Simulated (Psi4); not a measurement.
## Property calculation, with input and output: AsH3

System: AsH3, SMILES [AsH3].
Method: HF/pcseg-1, RHF, dispersion D4, sfX2C (Psi4 1.11).

The geometry comes from this level: PBE0-D4/def2-TZVP.

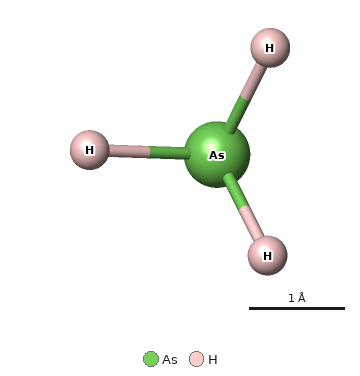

*The input geometry (ball-and-stick view, seen at a tilt).*

Bond lengths as drawn: As–H 1.52 Å.

The input (input.json)
```
{
 "schema_name": "qcschema_input",
 "schema_version": 1,
 "molecule": {
  "schema_name": "qcschema_molecule",
  "schema_version": 2,
  "symbols": ["As", "H", "H", "H"],
  "geometry": [-0.4078029, 0.92143046, -0.65384524, 0.66121517, 1.19109438, 2.00197586, -2.0182275, -1.33320178, 0.11546227, 1.76481523, -0.77951203, -1.46359288],
  "molecular_charge": 0,
  "molecular_multiplicity": 1,
  "fix_com": true,
  "fix_orientation": true
 },
 "driver": "energy",
 "model": {
  "method": "hf-d4",
  "basis": "pcseg-1"
 },
 "keywords": {
  "reference": "rhf",
  "relativistic": "x2c",
  "scf_properties": ["MULTIPOLE(3)", "MBIS_CHARGES"]
 }
}
```

Run on 1 thread of Intel Xeon @ 2.50GHz (Skylake/Cascade Lake), 16 GiB of memory available, shared host.

Launch command:
```bash
psi4 --qcschema input.json -n 1 --memory 1600MB
```

Log
```
Psi4 1.11 release

Relativistic analytic gradients are not implemented yet, re-routing to finite differences.

   => Loading Basis Set <=

    Name: PCSEG-1
    Role: ORBITAL
    Keyword: BASIS

   => HF-D4(BJ,EEQ)ATM: Empirical Dispersion <=

        a1 =       0.449592
        a2 =       3.357436
       alp =      16.000000
        s6 =       1.000000
        s8 =       1.616798
        s9 =       1.000000
        ga =       3.000000
        gc =       2.000000
        wf =       6.000000

         ---------------------------------------------------------
                                   SCF
                              RHF Reference
                        1 Threads,   1525 MiB Core
         ---------------------------------------------------------

  ==> Geometry <==

    Molecular point group: c1
    Full point group: C1

    Geometry (in Bohr), charge = 0, multiplicity = 1:

       Center              X                  Y                   Z               Mass
    ------------   -----------------  -----------------  -----------------  -----------------
         AS          -0.407802900000     0.921430460000    -0.653845240000    74.921594570000
         H            0.661215170000     1.191094380000     2.001975860000     1.007825032230
         H           -2.018227500000    -1.333201780000     0.115462270000     1.007825032230
         H            1.764815230000    -0.779512030000    -1.463592880000     1.007825032230

  Running in c1 symmetry.

  Rotational constants: A =      3.49086  B =      0.51362  C =      0.51361 [cm^-1]
  Rotational constants: A = 104653.23354  B =  15397.80749  C =  15397.72126 [MHz]
  Nuclear repulsion =   35.153177912119602

  Charge       = 0
  Multiplicity = 1
  Electrons    = 36
  Nalpha       = 18
  Nbeta        = 18

  ==> Algorithm <==

  SCF Algorithm Type is DF.
  DIIS enabled.
  MOM disabled.
  Fractional occupation disabled.
  Guess Type is SAD.
  Energy threshold   = 1.00e-06
  Density threshold  = 1.00e-06
  Integral threshold = 1.00e-12

  ==> Primary Basis <==

  Basis Set: PCSEG-1
    Blend: PCSEG-1
    Number of shells: 20
    Number of basis functions: 42
    Number of Cartesian functions: 44
    Spherical Harmonics?: true
    Max angular momentum: 2

   => Loading Basis Set <=

    Name: (PCSEG-1 AUX)
    Role: JKFIT
    Keyword: DF_BASIS_SCF

   => Loading Basis Set <=

    Name: (PCSEG-1 AUX)
    Role: DECON
    Keyword: BASIS_RELATIVISTIC

  ==> Integral Setup <==

  DFHelper Memory: AOs need 0.005 GiB; user supplied 1.118 GiB.
  SCF_SUBTYPE=INCORE selected. In-core MEM_DF algorithm will be used.
  Using in-core AOs.

  ==> MemDFJK: Density-Fitted J/K Matrices <==

    J tasked:                   Yes
    K tasked:                   Yes
    wK tasked:                   No
    Memory [MiB]:              1144
    Algorithm:                 Core
    Schwarz Cutoff:           1E-12
    Mask sparsity (%):       0.0000
    Fitting Condition:        1E-10

   => Auxiliary Basis Set <=

  Basis Set: (PCSEG-1 AUX)
    Blend: DEF2-UNIVERSAL-JKFIT
    Number of shells: 78
    Number of basis functions: 320
    Number of Cartesian functions: 431
    Spherical Harmonics?: true
    Max angular momentum: 5

 OEINTS: Using relativistic (X2C) overlap, kinetic, and potential integrals.
         ------------------------------------------------------------
         Spin-Free X2C Integrals at the One-Electron Level (SFX2C-1e)
         ------------------------------------------------------------

  ==> X2C Options <==

    Computational Basis: PCSEG-1
    X2C Basis: (PCSEG-1 AUX)
    The X2C Hamiltonian will be computed in the X2C Basis

    Comparing only 42 out of 103 elements of H_Dirac

    The 1-norm of |H_X2C - H_Dirac| is: 454.002359540596

    WARNING: The X2C and Dirac Hamiltonians have substatially different eigenvalues!
             This is probably caused by the recontraction of the basis set.

  Minimum eigenvalue in the overlap matrix is 1.8371060136E-02.
  Reciprocal condition number of the overlap matrix is 4.5914890444E-03.
    Using symmetric orthogonalization.

  ==> Pre-Iterations <==

  SCF Guess: Superposition of Atomic Densities via on-the-fly atomic UHF (no occupation information).

   -------------------------
    Irrep   Nso     Nmo
   -------------------------
     A         42      42
   -------------------------
    Total      42      42
   -------------------------

  ==> Iterations <==

                           Total Energy        Delta E     RMS |[F,P]|

   @DF-RHF iter SAD: -2251.32169159999876   -2.25132e+03   0.00000e+00
   @DF-RHF iter   1: -2254.66420119231452   -3.34251e+00   2.29627e-02 ADIIS/DIIS
   @DF-RHF iter   2: -2255.12248118567277   -4.58280e-01   7.38620e-03 ADIIS/DIIS
   @DF-RHF iter   3: -2255.16714409740644   -4.46629e-02   6.51075e-04 ADIIS/DIIS
   @DF-RHF iter   4: -2255.16822502813875   -1.08093e-03   1.32183e-04 ADIIS/DIIS
   @DF-RHF iter   5: -2255.16828600578083   -6.09776e-05   2.19900e-05 DIIS
   @DF-RHF iter   6: -2255.16828736963134   -1.36385e-06   3.08895e-06 DIIS
   @DF-RHF iter   7: -2255.16828740105120   -3.14199e-08   5.26371e-07 DIIS
  Energy and wave function converged.

  ==> Post-Iterations <==

    Orbital Energies [Eh]
    ---------------------

    Doubly Occupied:

       1A   -437.789540     2A    -57.769954     3A    -50.768525
       4A    -50.768525     5A    -50.767903     6A     -8.199600
       7A     -5.989136     8A     -5.989136     9A     -5.985087
      10A     -2.116099    11A     -2.116098    12A     -2.111112
      13A     -2.111112    14A     -2.107834    15A     -0.839941
      16A     -0.494203    17A     -0.494198    18A     -0.383995

    Virtual:

      19A      0.148212    20A      0.150012    21A      0.150015
      22A      0.398131    23A      0.398134    24A      0.490122
      25A      0.491592    26A      0.491593    27A      0.507235
      28A      0.708360    29A      0.708361    30A      0.723959
      31A      0.746821    32A      1.057899    33A      1.057912
      34A      2.048469    35A      2.098825    36A      2.098829
      37A      2.326120    38A      2.326125    39A      2.387142
      40A      2.615403    41A      2.615427    42A      2.637289

    Final Occupation by Irrep:
              A
    DOCC [    18 ]
    NA   [    18 ]
    NB   [    18 ]

  @DF-RHF Final Energy: -2255.16828740105120

   => Energetics <=

    Nuclear Repulsion Energy =             35.1531779121196024
    One-Electron Energy =               -3207.0285947692646005
    Two-Electron Energy =                 916.7123385132770181
    Total Energy =                      -2255.1682874010512023

Computation Completed

Properties will be evaluated at   0.000000,   0.000000,   0.000000 [a0]

Properties computed using the SCF density matrix

 Multipole Moments:

 ------------------------------------------------------------------------------------
     Multipole            Electronic (a.u.)      Nuclear  (a.u.)        Total (a.u.)
 ------------------------------------------------------------------------------------

 L = 1.  Multiply by 2.5417464519 to convert [e a0] to [Debye]
 Dipole X            :         13.1084166          -13.0496928            0.0587238
 Dipole Y            :        -29.6183332           29.4855857           -0.1327475
 Dipole Z            :         21.0172391          -20.9230477            0.0941914
 Magnitude           :                                                    0.1730387

 L = 2.  Multiply by 1.3450342976 to convert [e a0^2] to [Debye ang]
 Quadrupole XX       :        -28.1150861           13.1130263          -15.0020598
 Quadrupole XY       :         10.7985058          -10.2975670            0.5009388
 Quadrupole XZ       :         -7.6623164            7.3068562           -0.3554602
 Quadrupole YY       :        -47.7343018           31.8218969          -15.9124049
 Quadrupole YZ       :         17.3133012          -16.5101104            0.8031908
 Quadrupole ZZ       :        -35.6215942           20.2712917          -15.3503024
 Traceless XX        :          9.0419079           -8.6223787            0.4195293
 Traceless YY        :        -10.5773078           10.0864919           -0.4908159
 Traceless ZZ        :          1.5353999           -1.4641132            0.0712866

 L = 3.  Multiply by 0.7117614979 to convert [e a0^3] to [Debye ang^2]
 Octupole XXX        :         19.8414055           -4.6730218           15.1683837
 Octupole XXY        :         -9.2116685           -2.2807321          -11.4924005
 Octupole XXZ        :         15.2479915           -6.8011924            8.4467992
 Octupole XYY        :         19.3075232          -13.0026843            6.3048389
 Octupole XYZ        :        -13.0715537           12.0086040           -1.0629496
 Octupole XZZ        :          4.7287139            0.6503386            5.3790526
 Octupole YYY        :        -61.0818394           24.6632357          -36.4186037
 Octupole YYZ        :         26.1100210          -16.1634133            9.9466077
 Octupole YZZ        :        -28.8482675           16.0857200          -12.7625475
 Octupole ZZZ        :         28.9950997           -4.3343104           24.6607893

 ------------------------------------------------------------------------------------

 Multipole Moments:

 ------------------------------------------------------------------------------------
     Multipole            Electronic (a.u.)      Nuclear  (a.u.)        Total (a.u.)
 ------------------------------------------------------------------------------------

 L = 1.  Multiply by 2.5417464519 to convert [e a0] to [Debye]
 Dipole X            :         13.1084166          -13.0496928            0.0587238
 Dipole Y            :        -29.6183332           29.4855857           -0.1327475
 Dipole Z            :         21.0172391          -20.9230477            0.0941914
 Magnitude           :                                                    0.1730387

 ------------------------------------------------------------------------------------
  ==> Computing MBIS Charges <==

  Electron Count from Grid (Expected Number): 36.00000 (36.00000)
  Difference: -0.00000

  MBIS Charges: (a.u.)
   Center  Symbol  Z      Pop.       Charge
      1      AS   33   32.877876    0.122124
      2       H    1    1.040711   -0.040711
      3       H    1    1.040708   -0.040708
      4       H    1    1.040700   -0.040700

  MBIS Dipoles: [e a0]
   Center  Symbol  Z        X           Y           Z
      1      AS   33    0.082357   -0.186137    0.132078
      2       H    1    0.030449    0.013972    0.077866
      3       H    1   -0.052155   -0.063848    0.019706
      4       H    1    0.064476   -0.046781   -0.028975

  MBIS Quadrupoles: [e a0^2]
   Center  Symbol  Z      XX        XY        XZ        YY        YZ        ZZ
      1      AS   33   -12.8170    0.3567   -0.2531   -13.4651    0.5719   -13.0649
      2       H    1   -0.7672    0.0052    0.0051   -0.7945    0.0033   -0.7553
      3       H    1   -0.7793    0.0157   -0.0123   -0.7639    0.0023   -0.7738
      4       H    1   -0.7597   -0.0080   -0.0018   -0.7712    0.0150   -0.7860

  MBIS Octupoles: [e a0^3]
   Center  Symbol  Z      XXX       XXY       XXZ       XYY       XYZ       XZZ       YYY       YYZ       YZZ       ZZZ
      1      AS   33    0.1700    0.5573    0.3297    0.4537   -0.5873   -0.4096   -0.4548    0.3240   -0.5867   -0.3100
      2       H    1    0.0283    0.0310    0.0376    0.0218   -0.0119    0.0134    0.0592    0.0465    0.0138    0.1047
      3       H    1   -0.1138   -0.0178    0.0048   -0.0308   -0.0107   -0.0390   -0.0785    0.0166   -0.0325   -0.0067
      4       H    1    0.0924   -0.0093   -0.0275    0.0451   -0.0101    0.0278   -0.0450   -0.0150   -0.0234   -0.0884

  MBIS Radial Moments:
   Center  Symbol  Z      [a0^2]      [a0^3]      [a0^4]
      1      AS   33   39.347037   101.111628   336.867365
      2       H    1    2.316970    4.893316   12.334181
      3       H    1    2.316919    4.893162   12.333678
      4       H    1    2.316970    4.893348   12.334330

  MBIS Valence Widths: [a0]
   Center  Symbol  Z     Width
      1      AS   33    0.632332
      2       H    1    0.435001
      3       H    1    0.434997
      4       H    1    0.435003

  MBIS Valence Charges: (a.u.)
   Center  Symbol  Z     Charge
      1      AS   33   -6.679723
      2       H    1   -1.040711
      3       H    1   -1.040708
      4       H    1   -1.040700

	total time  =          7 seconds =       0.12 minutes

    Psi4 run time: 0:00:07.51
```

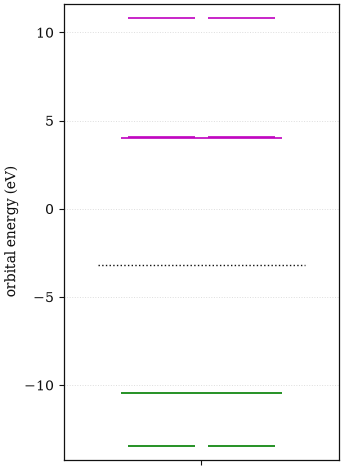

*Orbital energies near the frontier; the dotted line parts filled from empty levels, and levels within 0.02 eV of each other stand side by side.*

Highest filled −10.45 eV, lowest empty 4.03 eV, 14.48 eV apart.

Results in brief

```tsv
quantity	value
outcome	converged
total energy	−2255.168287 hartree
dispersion energy	−0.005209 hartree
basis functions	42
HOMO	−10.45 eV
LUMO	4.03 eV
dipole moment	0.44 D
wall time	9 s
peak memory	0.21 GiB
```
